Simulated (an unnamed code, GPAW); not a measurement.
# H2 in line between two Sn chains: relaxation, then transmission at several levels, part 3 of 4

Wanted: T(E) of H2 in line between two Sn chains at a relaxed geometry in two programs, beside the unrelaxed structure.

GPAW 26.7.0 and the unnamed code; unnamed-code plane waves; relaxation of the junction with the lead ends held; PAW set soft_1 (the session's first sound run).

So far, transmission at the Fermi level (one spin): step 3 (plane-wave reference (PBE)) 4.1e-5.

### 4. GPAW, dzp

Localised orbitals split the wire into layers that couple to their neighbours alone, which is what the Green's function method needs; double zeta with polarisation is the usual level for numbers.

This step: GPAW LCAO, PAW setups; Landauer transmission from Green's functions with principal layers (ASE), zero bias (GPAW 26.7.0).

run.py reads:

```python
import json
import numpy as np
from ase import Atoms
from ase.transport.calculators import TransportCalculator
from gpaw import GPAW, FermiDirac
from gpaw.lcao.tools import get_lcao_hamiltonian
from scipy.linalg import eigh

# The junction with lead layers at both ends, along the third cell vector
device = Atoms(
    ['Sn', 'Sn', 'Sn', 'Sn', 'Sn', 'Sn', 'H', 'H', 'Sn', 'Sn', 'Sn', 'Sn', 'Sn', 'Sn'],
    positions=[
        [4.50000, 4.50000, 1.37500],
        [4.50000, 4.50000, 4.12500],
        [4.50000, 4.50000, 6.87500],
        [4.50000, 4.50000, 9.62500],
        [6.01815, 4.58447, 11.97272],
        [2.98735, 4.58063, 11.97506],
        [4.46332, 4.35796, 16.56885],
        [4.75136, 4.59912, 17.21921],
        [4.38696, 5.98557, 22.33839],
        [4.38339, 2.95439, 22.37105],
        [4.50000, 4.50000, 24.70180],
        [4.50000, 4.50000, 27.45180],
        [4.50000, 4.50000, 30.20180],
        [4.50000, 4.50000, 32.95180]],
    cell=[[9.0, 0.0, 0.0], [0.0, 9.0, 0.0], [0.0, 0.0, 34.3268]],
    pbc=True)

# One principal layer of the lead: the first 3 atoms of the device
lead = Atoms(
    ['Sn', 'Sn', 'Sn'],
    positions=[
        [4.50000, 4.50000, 1.37500],
        [4.50000, 4.50000, 4.12500],
        [4.50000, 4.50000, 6.87500]],
    cell=[[9.0, 0.0, 0.0], [0.0, 9.0, 0.0], [0.0, 0.0, 8.25]],
    pbc=True)

settings = dict(mode='lcao', basis='dzp', xc='PBE', h=0.2,
                occupations=FermiDirac(0.1), maxiter=250,
                mixer=dict(beta=0.1, nmaxold=8, weight=100.0),
                convergence=dict(density=0.0001))
energies = np.arange(-2, 2 + 1e-9, 0.025)
eta = 0.0001
n1, n2 = 1, 1
# k and -k transmit alike, so half of the mesh across the current serves
mesh = [(i, j) for i in range(n1) for j in range(n2) if (i, j) <= (-i % n1, -j % n2)]
weights = np.array([1 if (i, j) == (-i % n1, -j % n2) else 2 for i, j in mesh]) / (n1 * n2)

# [... helper functions left out ...]
fermi_lead = ground_state(lead, (1, 1, 14), 'lead.txt')
fermi_device = ground_state(device, (1, 1, 3), 'device.txt')
# [... loop over the mesh left out, but for ...]
        # Shift the lead onto the potential of the device's first layer
        shift = ((H[:, 0, 0] - H0[:, 0, 0]) / S0[0, 0]).real.mean()
# [...]
kT = 8.617333e-5 * 300
bias = [0.1, 0.2, 0.5, 1.0, 1.5, 2.0]
# [... integrals and printing left out ...]
```

The run is started by

```console
$ OMP_NUM_THREADS=1 OPENBLAS_NUM_THREADS=1 python run.py
```

The log of the run:

```text
basis functions: device 286, principal layer 69
Fermi level: lead -2.9469 eV, device -2.9468 eV; lead shifted by -0.0415 eV
largest coupling past the next layer 3.84e-07 eV, largest misfit of the first layer 0.170 eV
  E-E_F (eV)   T (one spin)  channels
    -2.000    6.5761e-07    1.0000
    -1.975    6.6410e-07    1.0000
    -1.950    6.7024e-07    1.0000
    -1.925    6.7603e-07    1.0000
    -1.900    6.8148e-07    1.0000
    -1.875    6.8657e-07    1.0000
    -1.850    6.9132e-07    1.0000
    -1.825    6.9570e-07    1.0000
    -1.800    6.9973e-07    1.0000
    -1.775    7.0337e-07    1.0000
    -1.750    7.0664e-07    1.0000
    -1.725    7.0951e-07    1.0000
    -1.700    7.1197e-07    1.0000
    -1.675    7.1401e-07    1.0000
    -1.650    7.1561e-07    1.0000
    -1.625    7.1676e-07    1.0000
[...]
1.825    5.1058e-05    3.0000
     1.850    5.2517e-05    3.0000
     1.875    5.4034e-05    3.0000
     1.900    5.5611e-05    3.0000
     1.925    5.7250e-05    3.0000
     1.950    5.8954e-05    3.0000
     1.975    6.0725e-05    3.0000
     2.000    6.2565e-05    3.0000
conductance at 300 K: 4.6002e-05 G0 a cell; thermopower 31.6 uV/K
current from the zero-bias T(E) at 0.1 V: 0.0003622 uA
current from the zero-bias T(E) at 0.2 V: 0.0007609 uA
current from the zero-bias T(E) at 0.5 V: 0.0024793 uA
current from the zero-bias T(E) at 1.0 V: 0.0036699 uA
current from the zero-bias T(E) at 1.5 V: 0.004104 uA
current from the zero-bias T(E) at 2.0 V: 0.0045692 uA
```

This step gave:

| Item | Value |
| --- | --- |
| conductance | 4.60e-5 G₀ |
| thermopower | 31.60 μV/K |
| largest coupling past the next principal layer | 3.84e-7 eV |
| largest misfit of the first principal layer | 0.1701 eV |
| shift that aligns the lead | -0.04151 eV |
| basis functions of the junction | 286 |
| basis functions of a principal layer | 69 |
| transmission at the Fermi level (one spin) | 4.41e-5 |

One spin. The transmission, zone mean by energy, zero at the Fermi level:

| energy (eV) | transmission, zone mean |
| --- | --- |
| -2.0000 | 6.6e-7 |
| -1.7500 | 7.1e-7 |
| -1.5000 | 7.1e-7 |
| -1.2500 | 6.6e-7 |
| -1.0000 | 5.1e-7 |
| -0.7500 | 7.7e-7 |
| -0.5000 | 1.1e-7 |
| -0.2500 | 1.7e-4 |
| 0.0000 | 4.4e-5 |
| 0.2500 | 2.5e-5 |
| 0.5000 | 2.2e-5 |
| 0.7500 | 2.2e-5 |
| 1.0000 | 2.5e-5 |
| 1.2500 | 3.0e-5 |
| 1.5000 | 3.6e-5 |
| 1.7500 | 4.7e-5 |
| 2.0000 | 6.3e-5 |

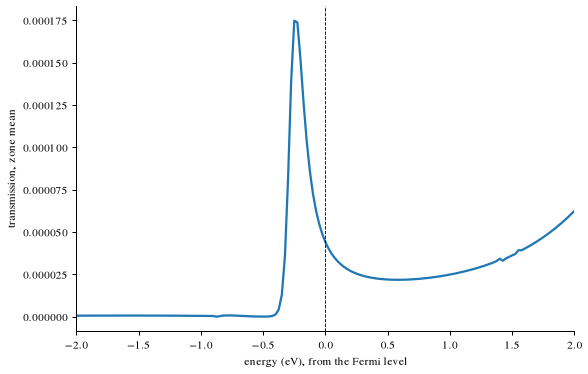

Transmission, zone mean, plotted against energy.

Crossings of the lead's bands, unfolded to its shortest repeat. The open channels, zone mean by energy, zero at the Fermi level:

| energy (eV) | open channels, zone mean |
| --- | --- |
| -2.000 | 1 |
| -1.500 | 1 |
| -1.000 | 1 |
| -0.500 | 3 |
| 0.000 | 3 |
| 0.500 | 3 |
| 1.000 | 3 |
| 1.500 | 3 |
| 2.000 | 3 |

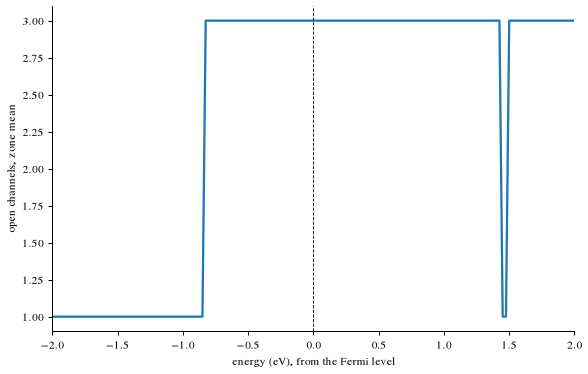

Open channels, zone mean, plotted against energy.

Not self-consistent under bias; the bias window is split evenly. Table of current through one cell, from the zero-bias transmission by bias:

| bias (V) | current through one cell, from the zero-bias transmission (nA) |
| --- | --- |
| 0.100 | 0.362 |
| 0.200 | 0.761 |
| 0.500 | 2.48 |
| 1.000 | 3.67 |
| 1.500 | 4.10 |
| 2.000 | 4.57 |

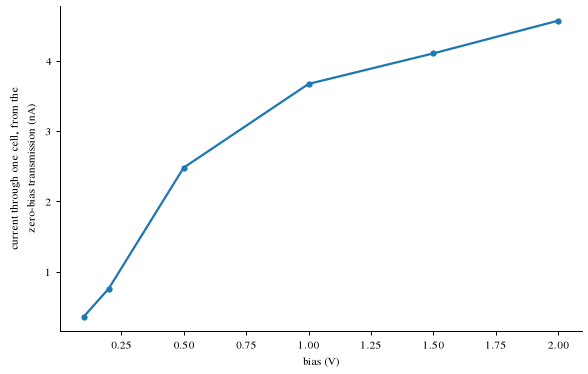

Current through one cell, from the zero-bias transmission against bias.

Table of transmission of the three most open eigenchannels by energy, zero at the Fermi level:

| energy (eV) | channel 1 | channel 2 | channel 3 |
| --- | --- | --- | --- |
| -2.000 | 6.6e-7 | 0 | 0 |
| -1.500 | 7.1e-7 | 0 | 0 |
| -1.000 | 5.1e-7 | 0 | 0 |
| -0.500 | 1.1e-7 | 1.1e-9 | 6.8e-12 |
| 0.000 | 4.4e-5 | 2.9e-9 | 1.1e-12 |
| 0.500 | 2.2e-5 | 1.8e-9 | 0 |
| 1.000 | 2.5e-5 | 1.7e-9 | 0 |
| 1.500 | 3.6e-5 | 2.5e-9 | 1.9e-12 |
| 2.000 | 6.3e-5 | 4.5e-9 | 3.9e-12 |

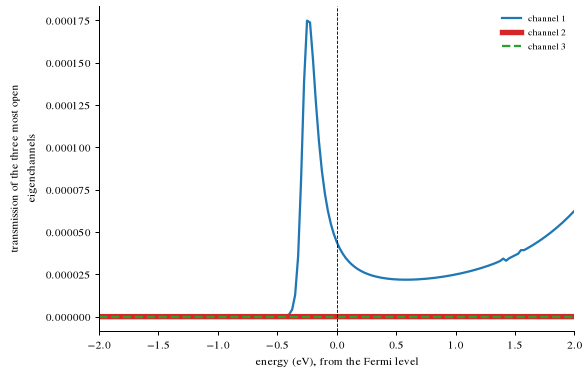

Transmission of the three most open eigenchannels, plotted against energy.

Couplings past the next layer reach 3.8e-7 eV, small enough to drop; the matrix elements of the cell's first layer differ from the bulk lead's by up to 0.17 eV. That layer keeps its own values in the calculation, and only beyond it is the lead taken as perfect. The Fermi levels of lead and junction count from different zeros of potential, one for each periodic cell; with both set to zero, the small remaining shift is what aligns them. By hand: G = 4.60e-5 × 77.48 μS = 0.00356 μS, a resistance of 2.8e5 kΩ; at 0.1 V a linear junction would pass 3.6e-4 μA, and the integral over the bias window gives 3.6e-4 μA. Mott's formula, S = -(π²/3)(k_B²T/e) d ln T/dE, has the prefactor 7.33 μV/K·eV at 300 K; T = 4.88e-5 at -0.025 eV and 4.03e-5 at 0.025 eV give a slope of -3.84 per eV and S = 28.2 μV/K, beside 31.6 μV/K from the thermal integral, which interpolates the same grid.

### 5. Single-zeta polarised basis

One radial function a shell plus polarisation makes the matrices smaller; the question is what that costs.

run.py: that of step 4 with these lines changed.

```diff
@@ -39,3 +39,3 @@
 
-settings = dict(mode='lcao', basis='dzp', xc='PBE', h=0.2,
+settings = dict(mode='lcao', basis='szp(dzp)', xc='PBE', h=0.2,
                 occupations=FermiDirac(0.1), maxiter=250,
```

The log of the run:

```text
basis functions: device 176, principal layer 42
Fermi level: lead -3.2113 eV, device -3.1469 eV; lead shifted by -0.0409 eV
largest coupling past the next layer 3.63e-07 eV, largest misfit of the first layer 0.200 eV
  E-E_F (eV)   T (one spin)  [channel counts left out]
    -2.000    2.4693e-07
    -1.975    2.4802e-07
    -1.950    2.4886e-07
[...]
1.975    5.0304e-06
     2.000    5.0849e-06
conductance at 300 K: 1.6814e-05 G0 a cell; thermopower 47.73 uV/K
current from the zero-bias T(E) at 0.1 V: 0.00013402 uA
current from the zero-bias T(E) at 0.2 V: 0.0002926 uA
current from the zero-bias T(E) at 0.5 V: 0.0011978 uA
current from the zero-bias T(E) at 1.0 V: 0.001794 uA
current from the zero-bias T(E) at 1.5 V: 0.0018815 uA
current from the zero-bias T(E) at 2.0 V: 0.0019623 uA
```

Numbers from this step:

```yaml
conductance: 1.68e-5 G₀
thermopower: 47.73 μV/K
largest_coupling_past_the_next_principal_layer: 3.63e-7 eV
largest_misfit_of_the_first_principal_layer: 0.1998 eV
shift_that_aligns_the_lead: -0.04089 eV
basis_functions_of_the_junction: 176
basis_functions_of_a_principal_layer: 42
transmission_at_the_fermi_level_one_spin: 1.56e-5
```

One spin. Table of transmission, zone mean by energy, zero at the Fermi level:

| energy (eV) | transmission, zone mean |
| --- | --- |
| -2.0000 | 2.5e-7 |
| -1.7500 | 2.5e-7 |
| -1.5000 | 2.3e-7 |
| -1.2500 | 1.8e-7 |
| -1.0000 | 1.1e-7 |
| -0.7500 | 6.7e-8 |
| -0.5000 | 9.0e-9 |
| -0.2500 | 1.2e-4 |
| 0.0000 | 1.6e-5 |
| 0.2500 | 6.7e-6 |
| 0.5000 | 4.8e-6 |
| 0.7500 | 4.2e-6 |
| 1.0000 | 4.0e-6 |
| 1.2500 | 4.1e-6 |
| 1.5000 | 4.3e-6 |
| 1.7500 | 4.6e-6 |
| 2.0000 | 5.1e-6 |

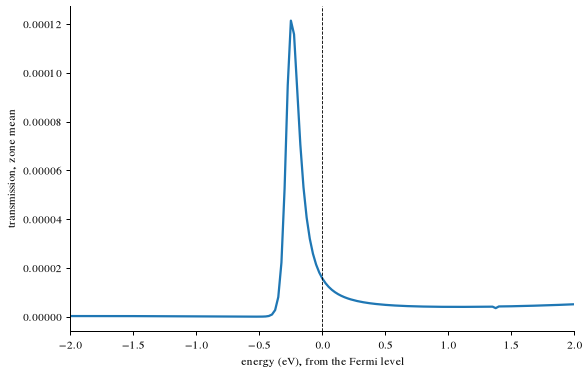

Transmission, zone mean against energy.

The conductance, 1.7e-5 G₀, lies 63 % below that of the dzp run.

### 6. GPAW, sz: basis = "sz(dzp)"

The minimal basis is the cheapest rung: no second zeta and no polarisation.

run.py: that of step 5 with these lines changed.

```diff
@@ -39,3 +39,3 @@
 
-settings = dict(mode='lcao', basis='szp(dzp)', xc='PBE', h=0.2,
+settings = dict(mode='lcao', basis='sz(dzp)', xc='PBE', h=0.2,
                 occupations=FermiDirac(0.1), maxiter=250,
```

The log of the run:

```text
basis functions: device 110, principal layer 27
Fermi level: lead -3.0929 eV, device -3.0477 eV; lead shifted by -0.0485 eV
largest coupling past the next layer 4.07e-07 eV, largest misfit of the first layer 0.248 eV
  E-E_F (eV)   T (one spin)  [channel counts left out]
    -2.000    2.9496e-07
    -1.975    2.9573e-07
    -1.950    2.9633e-07
[...]
1.975    7.5127e-06
     2.000    7.6123e-06
conductance at 300 K: 2.3864e-05 G0 a cell; thermopower 59.61 uV/K
current from the zero-bias T(E) at 0.1 V: 0.00019277 uA
current from the zero-bias T(E) at 0.2 V: 0.00044004 uA
current from the zero-bias T(E) at 0.5 V: 0.0022848 uA
current from the zero-bias T(E) at 1.0 V: 0.0032455 uA
current from the zero-bias T(E) at 1.5 V: 0.0033606 uA
current from the zero-bias T(E) at 2.0 V: 0.0034698 uA
```

This step gave:

```yaml
conductance: 2.39e-5 G₀
thermopower: 59.61 μV/K
largest_coupling_past_the_next_principal_layer: 4.07e-7 eV
largest_misfit_of_the_first_principal_layer: 0.2485 eV
shift_that_aligns_the_lead: -0.04849 eV
basis_functions_of_the_junction: 110
basis_functions_of_a_principal_layer: 27
transmission_at_the_fermi_level_one_spin: 2.15e-5
```

One spin. Table of transmission, zone mean by energy, zero at the Fermi level:

| energy (eV) | transmission, zone mean |
| --- | --- |
| -2.000 | 2.9e-7 |
| -1.500 | 2.8e-7 |
| -1.000 | 1.5e-7 |
| -0.500 | 6.8e-9 |
| -0.225 | 3.0e-4 |
| 0.000 | 2.1e-5 |
| 0.500 | 6.3e-6 |
| 1.000 | 5.5e-6 |
| 1.500 | 6.4e-6 |
| 2.000 | 7.6e-6 |

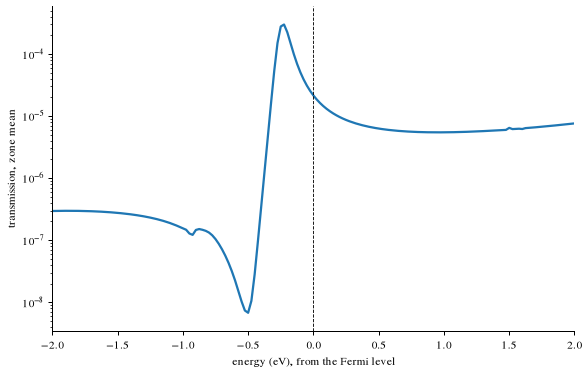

Transmission, zone mean, plotted against energy.

The conductance, 2.4e-5 G₀, lies 48 % below that of the dzp run.

### 7. revPBE in the dzp basis: xc = "revPBE"

Back in the dzp basis, the functional changes from PBE to revPBE, to set the spread between functionals beside that between bases.

run.py: that of step 6 with these lines changed.

```diff
@@ -39,3 +39,3 @@
 
-settings = dict(mode='lcao', basis='sz(dzp)', xc='PBE', h=0.2,
+settings = dict(mode='lcao', basis='dzp', xc='revPBE', h=0.2,
                 occupations=FermiDirac(0.1), maxiter=250,
```

The log of the run:

```text
basis functions: device 286, principal layer 69
Fermi level: lead -2.8676 eV, device -2.8687 eV; lead shifted by -0.0423 eV
largest coupling past the next layer 3.82e-07 eV, largest misfit of the first layer 0.176 eV
  E-E_F (eV)   T (one spin)  channels
    -2.000    6.4943e-07    1.0000
    -1.975    6.5578e-07    1.0000
    -1.950    6.6181e-07    1.0000
[...]
1.975    6.1131e-05    3.0000
     2.000    6.3009e-05    3.0000
conductance at 300 K: 4.3406e-05 G0 a cell; thermopower 30.15 uV/K
current from the zero-bias T(E) at 0.1 V: 0.0003414 uA
current from the zero-bias T(E) at 0.2 V: 0.00071486 uA
current from the zero-bias T(E) at 0.5 V: 0.0022941 uA
current from the zero-bias T(E) at 1.0 V: 0.0034252 uA
current from the zero-bias T(E) at 1.5 V: 0.0038517 uA
current from the zero-bias T(E) at 2.0 V: 0.004312 uA
```

Numbers from this step:

| Item | Value |
| --- | --- |
| conductance | 4.34e-5 G₀ |
| thermopower | 30.15 μV/K |
| largest coupling past the next principal layer | 3.82e-7 eV |
| largest misfit of the first principal layer | 0.1760 eV |
| shift that aligns the lead | -0.04232 eV |
| basis functions of the junction | 286 |
| basis functions of a principal layer | 69 |
| transmission at the Fermi level (one spin) | 4.17e-5 |

One spin. The transmission, zone mean by energy, zero at the Fermi level:

| energy (eV) | transmission, zone mean |
| --- | --- |
| -2.0000 | 6.5e-7 |
| -1.7500 | 7.0e-7 |
| -1.5000 | 7.1e-7 |
| -1.2500 | 6.5e-7 |
| -1.0000 | 5.0e-7 |
| -0.7500 | 7.9e-7 |
| -0.5000 | 1.2e-7 |
| -0.2500 | 1.6e-4 |
| 0.0000 | 4.2e-5 |
| 0.2500 | 2.5e-5 |
| 0.5000 | 2.2e-5 |
| 0.7500 | 2.2e-5 |
| 1.0000 | 2.5e-5 |
| 1.2500 | 2.9e-5 |
| 1.5000 | 3.6e-5 |
| 1.7500 | 4.7e-5 |
| 2.0000 | 6.3e-5 |

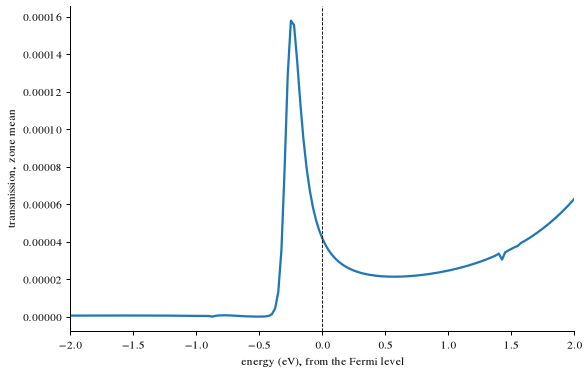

Transmission, zone mean against energy.

The conductance, 4.3e-5 G₀, lies 5.6 % below that of the dzp run.

(Continued in part 4 of 4.)

[Logs are printed without paths, hosts, clocks, repeated set-up lines and the standing remarks that a program may print on its own settings, such as how far it seeks lower states.]

[Hosts, paths, dates, database ids (printed as entryN), source tags and the programs' standing remarks are cut or masked in the printed files.]
